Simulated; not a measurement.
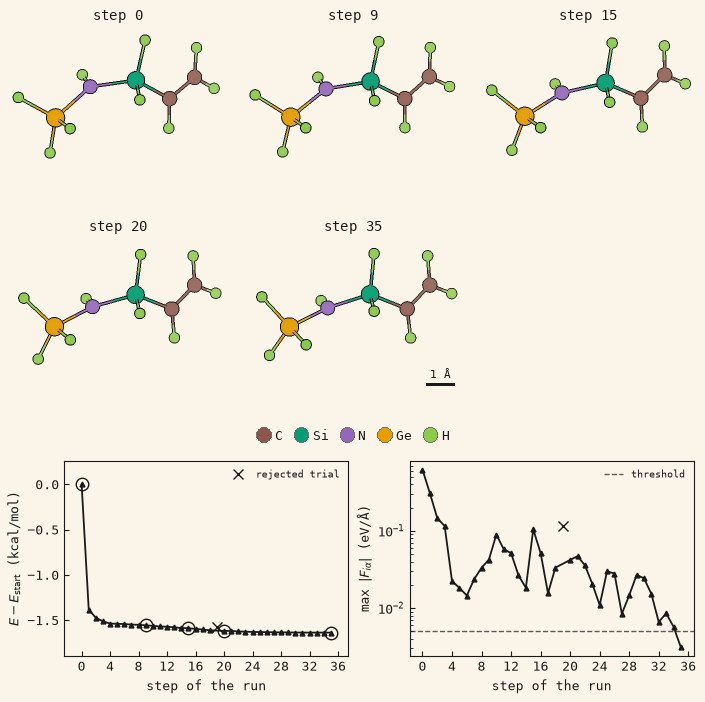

Frames of a relaxation of C2H9GeNSi, marked on the history of the run. Style: ball-and-stick. Shown at a tilt.

The start comes from PBE-D4/def2-SVP.

Computed with RKS PBE0-D4/def2-TZVP.

Input file:
```yaml
crystal:
  periodic: [false, false, false]
  atoms:
    - {symbol: C, position_ang: [-1.575986, 0.136170, 2.522644]}
    - {symbol: C, position_ang: [-0.722245, 0.582609, 1.578465]}
    - {symbol: Si, position_ang: [0.367560, -0.559945, 0.557640]}
    - {symbol: N, position_ang: [0.048589, -0.460825, -1.160400]}
    - {symbol: Ge, position_ang: [1.119953, 0.250850, -2.494832]}
    - {symbol: H, position_ang: [-2.217699, 0.814759, 3.112570]}
    - {symbol: H, position_ang: [-1.670761, -0.940991, 2.751732]}
    - {symbol: H, position_ang: [-0.676428, 1.672440, 1.387300]}
    - {symbol: H, position_ang: [0.125290, -1.952800, 1.091528]}
    - {symbol: H, position_ang: [1.819769, -0.194662, 0.717408]}
    - {symbol: H, position_ang: [-0.902812, -0.695927, -1.462827]}
    - {symbol: H, position_ang: [2.547244, 0.343908, -1.904172]}
    - {symbol: H, position_ang: [0.634937, 1.664766, -2.936041]}
    - {symbol: H, position_ang: [1.089588, -0.689551, -3.732317]}
basis:
  gaussian: {orbitals: def2-TZVP}
hamiltonian: {xc: pbe0, dispersion: d4}
relax: {f_tol: 0.005, max_steps: 150}
```

Run as
```bash
dft run in.yaml --threads 2 --pin off --events-out ev --progress --plain --max-ram 32768MiB --backend cuda --devices 0, --max-vram 18GiB
```

### What happens along the run?

After 34 accepted moves (35 points after the start) the energy has fallen by 1.64 kcal/mol. The largest force component goes from 0.62 to 0.0031 eV/Å. The line search rejected the trial step at point 19 of the run, counted from 0. The largest move after the best rigid fit is that of H13, 0.65 Å. Largest moves by element: H 0.65 Å, N 0.42 Å, Si 0.14 Å, C 0.14 Å, Ge 0.10 Å. Near-neighbour distances that change, for instance: Si3–N4 1.750 → 1.719 Å, C2–Si3 1.880 → 1.858 Å, Ge5–H13 1.559 → 1.539 Å, C1–H7 1.105 → 1.087 Å. Among the angles between lasting bonds that change: N4–Ge5–H13 111.9° → 108.5°, N4–Ge5–H14 109.2° → 111.7°, N4–Si3–H9 111.7° → 113.9°. Among other motions, groups turn about N4–Ge5 by about 30°. From step 0 to 9: H14 moves most (0.12 Å), energy −1.55 kcal/mol. From step 9 to 15: H11 moves most (0.28 Å), energy −0.03 kcal/mol. From step 15 to 20: H13 moves most (0.16 Å), energy −0.03 kcal/mol. From step 20 to 35: H14 moves most (0.21 Å), energy −0.02 kcal/mol.

```csv
step,"E − E(0), kcal/mol","largest force component, eV/Å",note
0,0.00,0.6208,
1,-1.38,0.3079,
2,-1.47,0.1460,
3,-1.51,0.1156,
4,-1.54,0.0223,
5,-1.54,0.0183,
6,-1.54,0.0145,
7,-1.55,0.0237,
8,-1.55,0.0332,
9,-1.55,0.0425,
10,-1.56,0.0895,
11,-1.57,0.0579,
13,-1.58,0.0265,
14,-1.58,0.0183,
15,-1.59,0.1047,
17,-1.60,0.0155,
18,-1.61,0.0334,
19,-1.58,0.1166,rejected
21,-1.62,0.0470,
22,-1.62,0.0358,
23,-1.63,0.0206,
24,-1.63,0.0109,
26,-1.63,0.0280,
27,-1.63,0.0084,
28,-1.63,0.0146,
30,-1.63,0.0243,
31,-1.64,0.0153,
32,-1.64,0.0066,
34,-1.64,0.0057,
35,-1.64,0.0031,
```

Time and hardware: a run of the PBE0-D4/def2-TZVP relaxation behind this (14 atoms in its input) took 69 s (wall time) on one NVIDIA H100 GPU, with 2 threads of AMD EPYC 7R13. The host and GPU were shared with other jobs. The program was a development build.
